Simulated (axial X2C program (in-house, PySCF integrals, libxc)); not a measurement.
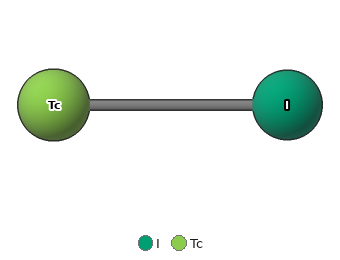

**Figure 1.** The molecule at the reference distance of 2.514 Å.

**Relativistic diatomic calculation for ITc⁺**

- system: ITc⁺, single determinant with M_S = 5/2 and |Λ| = 0.
- method: PBE0, spin-free X2C-1e, I dyall-cv3z, Tc dyall-cv3z (cores contracted) (axial X2C program (in-house, PySCF integrals, libxc))

Results in brief:

```
                    quantity                                                                 value
                     outcome                                                             converged
              bond length rₑ                                                               2.507 Å
                          ωₑ                                                            260.4 cm⁻¹
       energy at the minimum                                                  −11400.18741 hartree
   depth below the fragments                                                               2.82 eV
largest ⟨S²⟩ along the curve                                                                  8.78
                    hardware  1 thread of Arm Neoverse V1, 24 GiB of memory available, shared host
                   wall time                                                                 5.4 s
```

Remarks:

To bear in mind: 5 of the 10 points asked for were kept.

Input file:
```
{"zs": [53, 43], "q": 1, "bas": ["dyall-cv3z", "dyall-cv3z"], "levels": ["PBE0", "HF", "TPSSh"], "cc": true, "r0": 2.61, "thr": -2.0, "nmax": 90, "npts": 10, "nst": 2, "ntry": 6}
```

The line is the task of a batch: nuclear charges, charge, bases, the levels to run, a first guess of the distance and further settings. This report covers PBE0 without spin-orbit coupling. The log is that of the reference distance 2.514 Å, started from orbitals converged before.

The run was one of a batch that the task file lists, launched with:
```bash
python <driver script> task.json out
```

The program's output:
```
spin-free X2C-1e  PBE0
basis functions 274  fitting functions 1300  grid points 5801
iter        total energy     max residual
   1     -11400.187393252     9.14e-06
   2     -11400.187393250     1.21e-05
   3     -11400.187393257     3.13e-06
   4     -11400.187393258     1.67e-06
converged
one-electron -16599.84325687  Coulomb 5032.15073644  exact exchange -76.91297441  xc functional -235.29345915  nuclear repulsion 479.71156073
```

The points of the curve:

| R (Å) | E (hartree) | dipole (D; origin at the first atom, positive when the second is positive) | highest filled (eV) | lowest empty (eV) |
| --- | --- | --- | --- | --- |
| 2.363 | −11400.181057 | 10.59 | −12.78 | −8.59 |
| 2.439 | −11400.186122 | 11.13 | −12.76 | −8.66 |
| 2.514 | −11400.187393 | 11.67 | −12.71 | −8.74 |
| 2.602 | −11400.185359 | 12.29 | −12.64 | −8.82 |
| 2.690 | −11400.180628 | 12.89 | −12.54 | −8.96 |

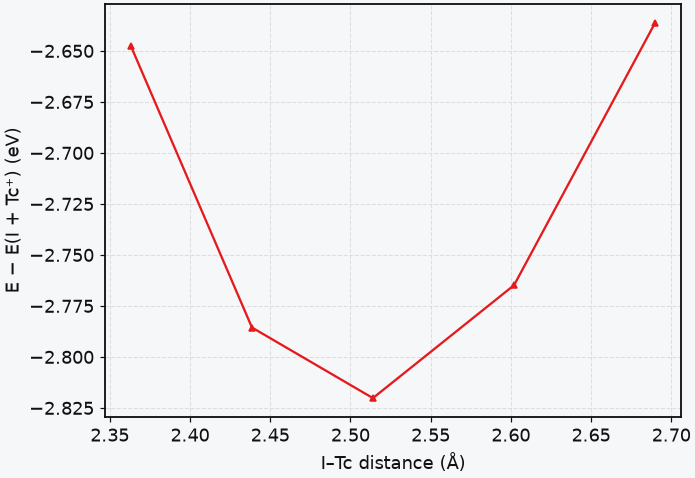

**Figure 2.** Energy at 5 bond lengths, for one set of occupations held fixed; the line joins the points. A polynomial of degree 3 through 5 points gives rₑ = 2.507 Å, ωₑ = 260.4 cm⁻¹ and Bₑ = 0.04827 cm⁻¹. The minimum lies 2.82 eV below I + Tc⁺, each computed as one determinant at the same level.

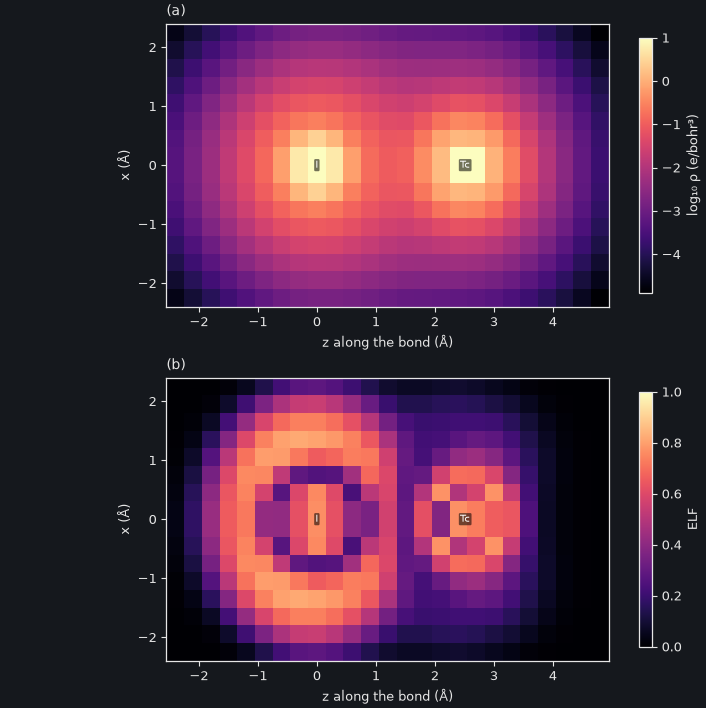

**Figure 3.** (a) electron density on a logarithmic scale; (b) electron localisation function, in a plane that holds the axis, at 2.51 Å, on points 0.3 Å apart (one half computed, the other mirrored); the structure near the nuclei is finer than these points.

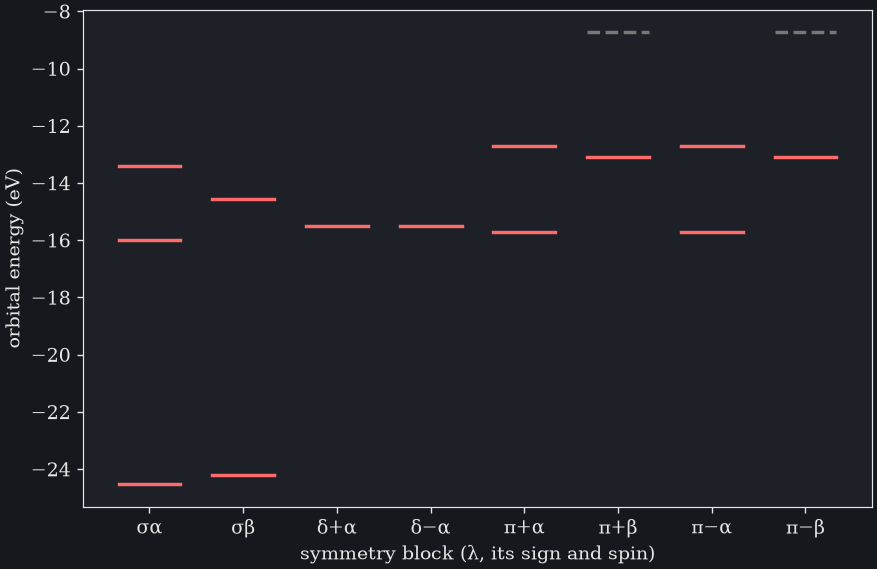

**Figure 4.** Orbital energies near the frontier at 2.51 Å, filled (solid) and empty (dashed); a label such as π−α means λ = −1 and α spin. The highest filled orbital (π+α; 77 % I p, 13 % Tc d) lies at −12.71 eV, the lowest empty one (π−β; 77 % Tc d, 17 % I p) at −8.74 eV.
